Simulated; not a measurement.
# Co(0001) / 3 layers hBN / Co(0001): current against voltage, part 2 of 3

Aim: the current through Co(0001) / 3 layers hBN / Co(0001) against voltage, with the density solved under bias.

unnamed code; plane-wave DFT, PBE+D3(BJ), PAW files, collinear spin; relaxation of a short slab with its lowest layers held (the session's first sound run).

So far. Step 2 (Relaxing the junction's middle): The largest force component on a free atom ends at 0.016 eV/Å, under the tolerance of 0.03, after 7 steps.

### Step 3. Under bias

This step: plane-wave DFT, PBE, PAW files, collinear spin; density and current solved under bias between two reservoirs (Landauer), middle relaxed in a short slab, bulk layers laid on.

System of this step: Co(0001) / 3 layers hBN / Co(0001). The cell holds 31 atoms: 25 Co, 3 N and 3 B. Cell: a = 2.505 Å, b = 2.505 Å, c = 71.258 Å, α = 90.0°, β = 90.0°, γ = 120.0°. It derives from BN and Co. Regions: left lead, 13 atoms (13 Co); barrier, 6 atoms (3 N and 3 B); right lead, 12 atoms (12 Co). Vacuum lies along c.

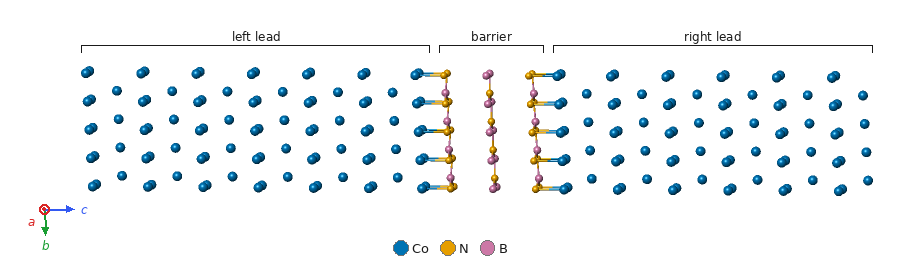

The cell of this step (cobalt blue, nitrogen orange, boron pink). Bonds to atoms that aren't drawn are left out. 1×4×1 cells are drawn. Some periodic images of atoms are drawn too.

input.yaml

```yaml
crystal:
  lattice:
    - [2.5054, 0.0, 0.0]
    - [-1.2527, 2.1697400466, 0.0]
    - [0.0, 0.0, 71.2582333036]
  atoms:
    - { symbol: Co, position: [0.0, 0.0, 0.0982342626], spin: 2.0 }
    - { symbol: Co, position: [0.3333333333, 0.6666666667, 0.126927789], spin: 2.0 }
    - { symbol: Co, position: [0.0, 0.0, 0.1556213154], spin: 2.0 }
    - { symbol: Co, position: [0.3333333333, 0.6666666667, 0.1843148418], spin: 2.0 }
    - { symbol: Co, position: [0.0, 0.0, 0.2130083682], spin: 2.0 }
    - { symbol: Co, position: [0.3333333333, 0.6666666667, 0.2417018947], spin: 2.0 }
    - { symbol: Co, position: [0.0, 0.0, 0.2703954211], spin: 2.0 }
    - { symbol: Co, position: [0.3333333333, 0.6666666667, 0.2990889475], spin: 2.0 }
    - { symbol: Co, position: [0.0, 0.0, 0.3277824739], spin: 2.0 }
    - { symbol: Co, position: [0.3333333333, 0.6666666667, 0.3564760003], spin: 2.0 }
    - { symbol: Co, position: [0.0, 0.0, 0.3851695268], spin: 2.0 }
    - { symbol: Co, position: [0.3333333333, 0.6666666667, 0.4132530876], spin: 2.0 }
    - { symbol: Co, position: [0.0, 0.0, 0.4402815801], spin: 2.0 }
    - { symbol: "N", position: [0.0, 0.0, 0.4699065587] }
    - { symbol: B, position: [0.3333333333, 0.6666666667, 0.4681831992] }
    - { symbol: "N", position: [0.3333333333, 0.6666666667, 0.5140620108] }
    - { symbol: B, position: [0.0, 0.0, 0.5140685701] }
    - { symbol: "N", position: [0.0, 0.0, 0.5582074202] }
    - { symbol: B, position: [0.3333333333, 0.6666666667, 0.5599302966] }
    - { symbol: Co, position: [0.0, 0.0, 0.5878451472], spin: 2.0 }
    - { symbol: Co, position: [0.3333333333, 0.6666666667, 0.6148304732], spin: 2.0 }
    - { symbol: Co, position: [0.0, 0.0, 0.6435239997], spin: 2.0 }
    - { symbol: Co, position: [0.3333333333, 0.6666666667, 0.6722175261], spin: 2.0 }
    - { symbol: Co, position: [0.0, 0.0, 0.7009110525], spin: 2.0 }
    - { symbol: Co, position: [0.3333333333, 0.6666666667, 0.7296045789], spin: 2.0 }
    - { symbol: Co, position: [0.0, 0.0, 0.7582981053], spin: 2.0 }
    - { symbol: Co, position: [0.3333333333, 0.6666666667, 0.7869916318], spin: 2.0 }
    - { symbol: Co, position: [0.0, 0.0, 0.8156851582], spin: 2.0 }
    - { symbol: Co, position: [0.3333333333, 0.6666666667, 0.8443786846], spin: 2.0 }
    - { symbol: Co, position: [0.0, 0.0, 0.873072211], spin: 2.0 }
    - { symbol: Co, position: [0.3333333333, 0.6666666667, 0.9017657374], spin: 2.0 }
magnetization:
  spin_polarized: true
kpoints:
  mp_grid: { grid: [9, 9, 1] }
hamiltonian:
  xc: pbe
scf:
  occupations: { method: fermi_dirac, width: 0.1 }
  max_iter: 80
output:
  current_voltage:
    leads: [[4, 6], [25, 27]]
    bias: [0.25, 0.5, 1.0]
    kmesh: [24, 24]
    de: 0.036
    electrode_ends: [12, 19]
  write_potential: true
  write_density: true
  volumetric_format: npy
  elf: true
```

Command:

```
> dft run input.yaml --threads 8 --pin off --max-ram 15360MiB --backend cpu --events-out ev --progress --plain --runs-dir out
```

Numbers of over 12 decimals in the logs are rounded to 6 here.

The program printed:

```text
[...]
Crystal: 31 atoms, lattice volume = 387.365 Å³
Basis set: ecut = 420 eV, 7541 PW (Γ)
Bands: 300, of which v1, the nominal top of the filled ones, is band 225 counted from 1 (224 counted from 0)
Symmetry: 6 space group operations
[...]
k-points: 12 of 81 (time reversal used)
[...]
Starting moments: Σ|m| = 50 μB on 25 of 31 sites
[...]
SCF iter   1: F=—  HF=-129773.866650 eV  |F-HF|=—  |Δ(HF+E_count)|=         —  Δρ=6.94e-2 (↑5.14e-2 ↓6.94e-2)  dr2=6.76e1  dr2_m=1.15e0  M=43.920 μB ∫|m|=45.826 μB  β_m=0.30  ethr=3.10e-3  ⟨swp⟩=6.2  Hψ=27702  notcnv=0  defer=570
[...]
SCF iter  17: F=-129778.489093 eV  HF=-129778.489093 eV  |F-HF|=4.86e-8  |Δ(HF+E_count)|=   1.78e-8  Δρ=1.15e-6 (↑7.45e-7 ↓1.15e-6)  dr2=4.84e-8  dr2_m=4.35e-10  M=39.510 μB ∫|m|=43.994 μB  ethr=1.82e-12  ⟨swp⟩=11.4  Hψ=41239  notcnv=0
SCF 1 converged in 17 iterations: F = -129778.489093 eV  dr2 = 4.84e-8
[...]
bias +0 V, iteration  1: dr2 1.73e-1 eV, mean Fermi level 13.3411 eV
bias +0 V, iteration  2: dr2 6.68e-2 eV, mean Fermi level 13.3431 eV
bias +0 V, iteration  3: dr2 7.38e-3 eV, mean Fermi level 13.3398 eV
bias +0 V, iteration  4: dr2 4.22e-3 eV, mean Fermi level 13.3464 eV
bias +0 V, iteration  5: dr2 2.08e-3 eV, mean Fermi level 13.3436 eV
bias +0 V, iteration  6: dr2 3.27e-4 eV, mean Fermi level 13.3426 eV
bias +0 V, iteration  7: dr2 4.47e-5 eV, mean Fermi level 13.3425 eV
bias +0 V, iteration  8: dr2 9.07e-6 eV, mean Fermi level 13.3429 eV
bias +0 V, iteration  9: dr2 5.13e-6 eV, mean Fermi level 13.3430 eV
bias +0 V, iteration 10: dr2 4.81e-6 eV, mean Fermi level 13.3429 eV
bias +0 V, iteration 11: dr2 7.71e-7 eV, mean Fermi level 13.3430 eV
bias +0 V, iteration 12: dr2 1.75e-7 eV, mean Fermi level 13.3430 eV
bias +0 V, iteration 13: dr2 2.03e-8 eV, mean Fermi level 13.3430 eV
bias +0.25 V, iteration  1: dr2 3.62e2 eV, mean Fermi level 13.3367 eV
bias +0.25 V, iteration  2: dr2 1.27e2 eV, mean Fermi level 13.3405 eV
bias +0.25 V, iteration  3: dr2 8.00e-1 eV, mean Fermi level 13.3385 eV
bias +0.25 V, iteration  4: dr2 2.19e-2 eV, mean Fermi level 13.3377 eV
bias +0.25 V, iteration  5: dr2 3.11e-2 eV, mean Fermi level 13.3423 eV
bias +0.25 V, iteration  6: dr2 5.14e-3 eV, mean Fermi level 13.3388 eV
bias +0.25 V, iteration  7: dr2 9.15e-3 eV, mean Fermi level 13.3402 eV
bias +0.25 V, iteration  8: dr2 3.50e-4 eV, mean Fermi level 13.3389 eV
bias +0.25 V, iteration  9: dr2 2.26e-3 eV, mean Fermi level 13.3398 eV
bias +0.25 V, iteration 10: dr2 1.24e-3 eV, mean Fermi level 13.3393 eV
bias +0.25 V, iteration 11: dr2 6.95e-5 eV, mean Fermi level 13.3396 eV
bias +0.25 V, iteration 12: dr2 4.39e-5 eV, mean Fermi level 13.3394 eV
bias +0.25 V, iteration 13: dr2 3.64e-6 eV, mean Fermi level 13.3394 eV
bias +0.25 V, iteration 14: dr2 6.90e-6 eV, mean Fermi level 13.3394 eV
bias +0.25 V, iteration 15: dr2 8.61e-7 eV, mean Fermi level 13.3394 eV
bias +0.25 V, iteration 16: dr2 4.11e-7 eV, mean Fermi level 13.3394 eV
bias +0.25 V, iteration 17: dr2 1.85e-7 eV, mean Fermi level 13.3394 eV
bias +0.25 V, iteration 18: dr2 1.10e-8 eV, mean Fermi level 13.3394 eV
bias +0.5 V, iteration  1: dr2 5.44e-6 eV, mean Fermi level 13.3358 eV
bias +0.5 V, iteration  2: dr2 4.67e-7 eV, mean Fermi level 13.3357 eV
bias +0.5 V, iteration  3: dr2 1.25e-6 eV, mean Fermi level 13.3357 eV
bias +0.5 V, iteration  4: dr2 1.33e-6 eV, mean Fermi level 13.3357 eV
bias +0.5 V, iteration  5: dr2 1.76e-7 eV, mean Fermi level 13.3357 eV
bias +0.5 V, iteration  6: dr2 6.68e-8 eV, mean Fermi level 13.3357 eV
bias +1 V, iteration  1: dr2 3.56e-5 eV, mean Fermi level 13.3284 eV
bias +1 V, iteration  2: dr2 5.05e-5 eV, mean Fermi level 13.3285 eV
bias +1 V, iteration  3: dr2 2.57e-5 eV, mean Fermi level 13.3286 eV
bias +1 V, iteration  4: dr2 6.84e-5 eV, mean Fermi level 13.3286 eV
bias +1 V, iteration  5: dr2 7.99e-6 eV, mean Fermi level 13.3287 eV
bias +1 V, iteration  6: dr2 3.73e-6 eV, mean Fermi level 13.3287 eV
bias +1 V, iteration  7: dr2 3.66e-7 eV, mean Fermi level 13.3287 eV
bias +1 V, iteration  8: dr2 2.65e-8 eV, mean Fermi level 13.3287 eV
transmission: 600 of 5978 steps passed
transmission: 1202 of 5978 steps passed
[...]
transmission: 6222 of 6222 steps passed
[...]
SCF converged after 17 iterations
Magnetization: 39.5105 μB (244.2552 up, 204.7448 down)
Absolute magnetization: 44.0094 μB (∫|ρ↑−ρ↓|, with the PAW one-centre terms)
[...]
Per-site moments (μB) at R_I (Å): [(1.771798, 1.033141), (1.690388, 1.033141), (1.651646, 1.033141), (1.660289, 1.033141), (1.656213, 1.033141), (1.654369, 1.033141), (1.657716, 1.033141), (1.661831, 1.033141), (1.655783, 1.033141), (1.665106, 1.033141), (1.645226, 1.018556), (1.634592, 0.993588), (1.566212, 0.870797), (0.00703144, 0.598825), (-0.00932082, 0.598825), (0.000887714, 0.596679), (-8.198898218389181e-5, 0 [...]
Free energy (F): -129778.489093 eV
[...]
Internal energy: -129777.671601 eV  (E = F + TS)
E sigma→0 (E₀):  -129778.080347 eV
Entropy (-TS):   -0.817493 eV (-26.371 meV/atom)
Fermi energy:    13.338231 eV
[...]
--- Band table (eV; the first three rows and the last of 24) ---
  k-point 0 ↑: bands = [... 221 lower, 11.7942, 11.9009, 11.9009, 11.9431, 11.9491, 11.9491, 12.0445, 12.0445, ... 71 higher]
  k-point 1 ↑: bands = [... 221 lower, 11.5962, 11.6869, 11.7106, 11.7135, 11.7508, 11.8159, 11.8561, 11.8628, ... 71 higher]
  k-point 2 ↑: bands = [... 221 lower, 11.7298, 11.7357, 11.7574, 11.7895, 11.8150, 11.8940, 11.9120, 11.9337, ... 71 higher]
  k-point 11 ↓: bands = [... 221 lower, 14.2702, 14.2797, 14.2828, 14.2956, 14.2980, 14.2991, 14.3207, 14.3262, ... 71 higher]
--- Current–voltage curve ---
  leads      : [4, 6] from 7.00 to 27.45 and [25, 27] from 43.81 to 64.26 Å, reservoirs outside 20.01 and 51.25
  electrodes : end at 31.37 and 41.89 Å
  density    : 322 bands, filled at a thermal energy of 1.000e-1 eV; current at 300 K
  bias (V)   current (A)   every other point   every other energy   edges, levels   drop (V)   electrons moved   misfit (meV)   iterations
        +0      0.0000e0            0.0000e0             0.0000e0        0.0000e0     +0.000            0.00e0           21.4   13
     +0.25     7.7434e-9           7.5917e-9            7.7437e-9       1.0751e-9     +0.250           1.94e-3           21.4   18
      +0.5     1.4560e-8           1.4645e-8            1.4586e-8       2.0108e-9     +0.499           3.88e-3           21.6   6
        +1     2.5997e-8           2.6234e-8            2.6123e-8       5.0060e-9     +0.998           7.76e-3           21.8   8
  At 0 V the conductance is 3.1375e-8 S, 5.7717e11 S/m².
```

Run time: 25 min. Hardware: 8 threads of Arm Neoverse V1, shared host; peak memory 7 GiB.

In the SCF lines HF is the Harris–Foulkes energy and dr2 the Hartree energy of the density residual, in eV; the loop may stop once dr2 is under the threshold and the program's other checks hold. Hψ counts applications of the Hamiltonian.

Numbers from this step:

| Property | Result |
| --- | --- |
| free energy | -129778.4891 eV |
| energy at zero smearing | -129778.0803 eV |
| Fermi energy | 13.34 eV |
| magnetization | 39.51 μB |
| absolute magnetization | 44.01 μB |
| conductance at 0 V | 5.77e11 S/m² |
| conductance at 0 V per cell | 4.05e-4 G₀ |
| current at 0.25 V | 7.74e-9 A |
| voltage drop at 0.25 V | 0.2495 V |
| current at 0.5 V | 1.46e-8 A |
| voltage drop at 0.5 V | 0.4990 V |
| current at 1 V | 2.60e-8 A |
| voltage drop at 1 V | 0.9981 V |
| cell area | 5.436 Å² |
| I/V at the lowest positive bias, per cell | 4.00e-4 G₀ |

Cell area 5.436 Å². The current through one cell by bias:

```tsv
bias (V)	I (nA)	current ampere up (nA)	current_ampere down (nA)
0.000	0	0	0
0.250	7.74	5.77	1.97
0.500	14.6	11.3	3.30
1.000	26.0	21.1	4.93
```

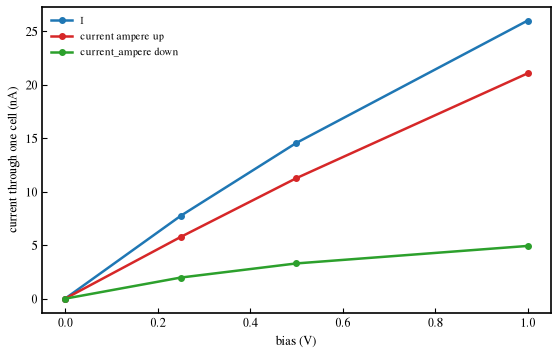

Current through one cell, plotted against bias.

Curves for up to five of the biases; the window between the two Fermi levels is ±V/2. Table of transmission per spin, zone mean, spin up by energy, zero at the mean Fermi level; read off at these points:

```tsv
energy (eV)	0 V	0.25 V	0.5 V	1 V
-0.70	-	-	-	4.4e-4
-0.60	-	-	-	3.7e-4
-0.50	-	-	5.2e-4	5.9e-4
-0.40	-	-	5.2e-4	5.0e-4
-0.32	-	6.0e-4	5.8e-4	5.7e-4
-0.30	-	6.0e-4	5.8e-4	5.5e-4
-0.22	6.2e-4	6.1e-4	5.6e-4	5.3e-4
-0.20	6.2e-4	6.1e-4	5.7e-4	5.3e-4
-0.14	6.1e-4	6.1e-4	5.7e-4	5.7e-4
-0.10	6.1e-4	6.1e-4	5.9e-4	5.5e-4
-0.04	6.1e-4	6.0e-4	5.9e-4	5.4e-4
0.00	6.1e-4	6.0e-4	5.9e-4	5.4e-4
0.10	6.0e-4	5.9e-4	5.8e-4	5.3e-4
0.20	5.9e-4	5.9e-4	5.8e-4	5.5e-4
0.30	-	5.8e-4	5.7e-4	5.4e-4
0.40	-	-	5.6e-4	5.4e-4
0.50	-	-	5.7e-4	5.4e-4
0.60	-	-	-	5.4e-4
0.70	-	-	-	5.3e-4
```

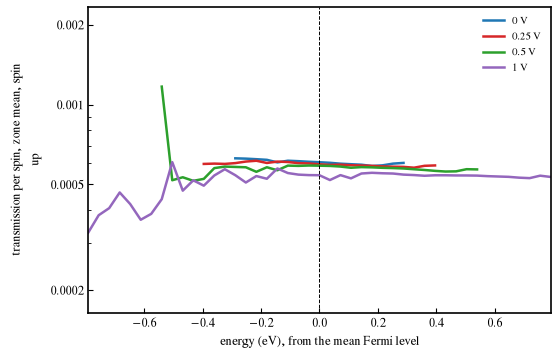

Transmission per spin, zone mean, spin up, plotted against energy.

Curves for up to five of the biases; the window between the two Fermi levels is ±V/2. The transmission per spin, zone mean, spin down by energy, zero at the mean Fermi level; read off at these points:

```tsv
energy (eV)	0 V	0.25 V	0.5 V	1 V
-0.60	-	-	-	6.7e-5
-0.40	-	-	1.4e-4	9.0e-5
-0.32	-	2.3e-4	2.0e-4	1.4e-4
-0.25	2.7e-4	1.6e-4	3.0e-4	8.8e-5
-0.20	3.0e-4	1.7e-4	1.4e-4	1.1e-4
-0.11	2.4e-4	1.7e-4	1.6e-4	1.3e-4
0.00	1.5e-4	2.1e-4	1.8e-4	1.0e-4
0.11	2.5e-4	4.6e-4	1.5e-4	9.8e-5
0.14	2.8e-4	1.9e-4	1.6e-4	7.2e-5
0.20	2.3e-4	1.9e-4	1.8e-4	8.3e-5
0.32	-	2.3e-4	2.8e-4	1.6e-4
0.40	-	-	2.4e-4	1.8e-4
0.47	-	-	1.6e-4	3.8e-4
0.60	-	-	-	3.6e-4
0.72	-	-	-	8.3e-4
```

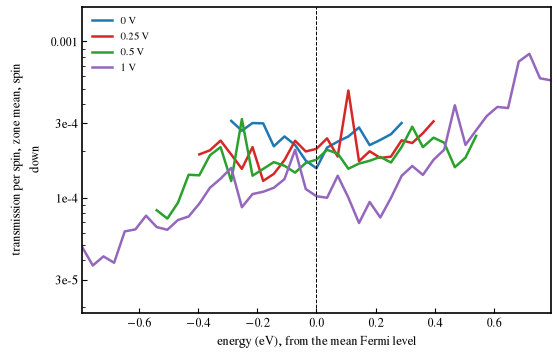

Transmission per spin, zone mean, spin down against energy.

Open channels of the leads at 0 V, zone mean against energy, zero at the Fermi level:

```tsv
energy (eV)	channels left up	channels_left down	channels right up	channels_right down
-0.288	0.531	1.23	0.531	1.23
-0.252	0.531	1.26	0.531	1.26
-0.216	0.573	1.27	0.531	1.27
-0.180	0.594	1.27	0.594	1.27
-0.144	0.562	1.29	0.562	1.29
-0.108	0.583	1.28	0.583	1.28
-0.072	0.583	1.23	0.583	1.23
-0.036	0.583	1.30	0.583	1.30
0.000	0.583	1.26	0.583	1.26
0.036	0.583	1.32	0.583	1.32
0.072	0.573	1.27	0.573	1.27
0.108	0.573	1.31	0.573	1.31
0.144	0.562	1.31	0.562	1.31
0.180	0.542	1.24	0.542	1.24
0.216	0.562	1.24	0.562	1.24
0.252	0.604	1.24	0.604	1.24
0.288	0.604	1.20	0.604	1.20
```

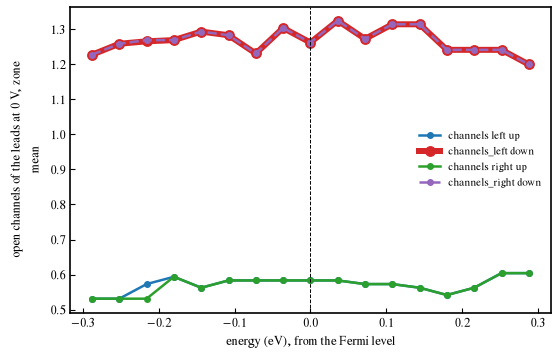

Open channels of the leads at 0 V, zone mean against energy.

The Hartree potential energy less that at 0 V, planar mean by z:

```tsv
z (Å)	0.25 V (eV)	0.5 V (eV)	1 V (eV)
0	-0.0037	-0.0069	-0.0165
5	0.111	0.223	0.446
10	0.121	0.243	0.486
15	0.121	0.243	0.486
20	0.121	0.243	0.485
25	0.121	0.243	0.486
30	0.121	0.242	0.484
35	0.0531	0.107	0.216
40	-0.115	-0.230	-0.458
45	-0.129	-0.257	-0.514
50	-0.128	-0.257	-0.514
55	-0.128	-0.256	-0.513
60	-0.129	-0.257	-0.514
65	-0.129	-0.259	-0.518
70	-0.0333	-0.0663	-0.137
```

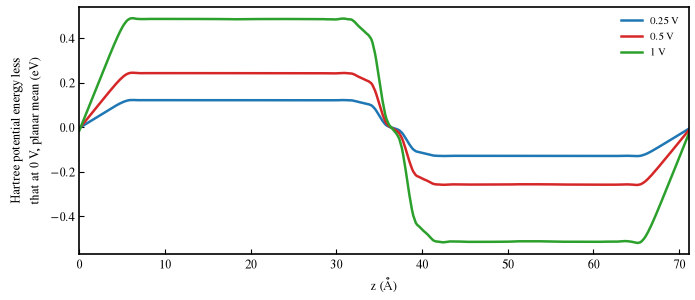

Hartree potential energy less that at 0 V, planar mean against z.

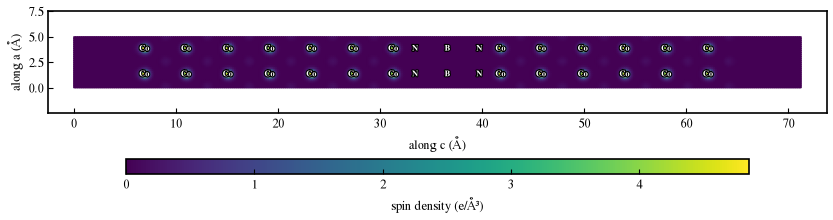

Spin density in the ca plane at fractional y = 1.000, with atoms of Co and N and B within 0.2 Å of it. The map starts off the cell's origin, so that atoms lie inside it.

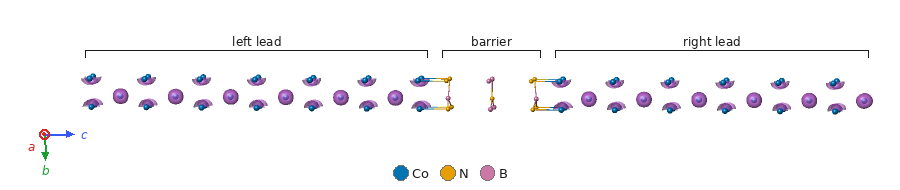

Surface of spin density = 0.45 e/Å³, which holds about 70 % of the integral of its size. Bonds to atoms that aren't drawn are left out.

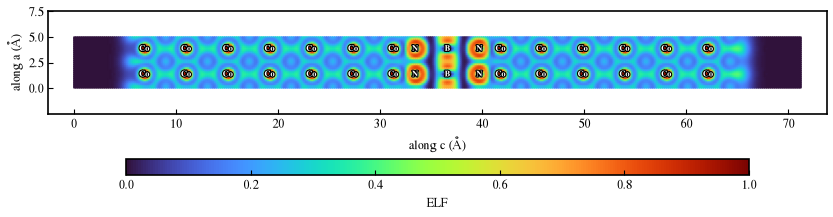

ELF in the ca plane at fractional y = 1.000, with atoms of Co and N and B within 0.2 Å of it. It is the smooth field of the valence electrons, not physical close to the nuclei. The map starts off the cell's origin, so that atoms lie inside it.

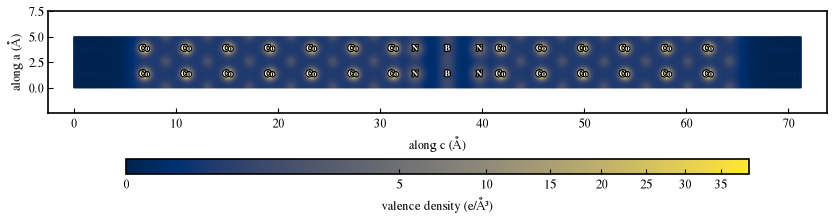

Valence density in the ca plane at fractional y = 1.000, with atoms of Co and N and B within 0.2 Å of it. It is the smooth field of the valence electrons, not physical close to the nuclei. The map starts off the cell's origin, so that atoms lie inside it. The colour scale is stretched toward low values.

The biased cycles converged, and the potential of a lead differs from one period to the next by at most 22 meV, within some hundredths of an eV as wanted.

By hand: at 1 V the transmission averages 3.3e-4 per spin between −V/2 and V/2, so I ≈ G0 T V = 7.748×10⁻⁵ S × 3.3e-4 × 1 V = 2.6e-8 A, against 2.6e-8 A from the program's sum.

### Step 4. Differences of the sweep

This step: plane-wave DFT, PBE, PAW files, collinear spin; density and current solved under bias between two reservoirs (Landauer), differences of the sweep.

The dI/dV by differences by bias:

```tsv
bias (V)	dI/dV by differences (G0 a cell)
0.125	4.0e-4
0.375	3.5e-4
0.750	3.0e-4
```

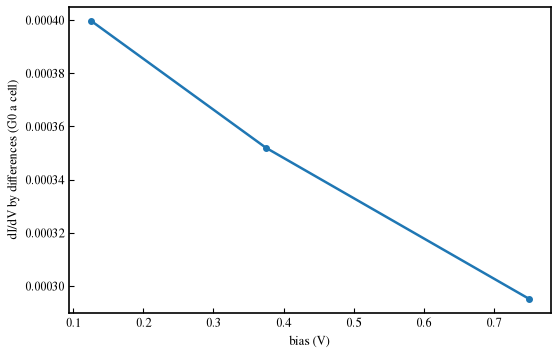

dI/dV by differences against bias.

[end of part 2 of 3]

[Logs are printed without paths, hosts, clocks, repeated set-up lines and the standing remarks that a program may print on its own settings, such as how far it seeks lower states.]

[Hosts, paths, dates, database ids (printed as entryN), source tags and the programs' standing remarks are cut or masked in the printed files.]
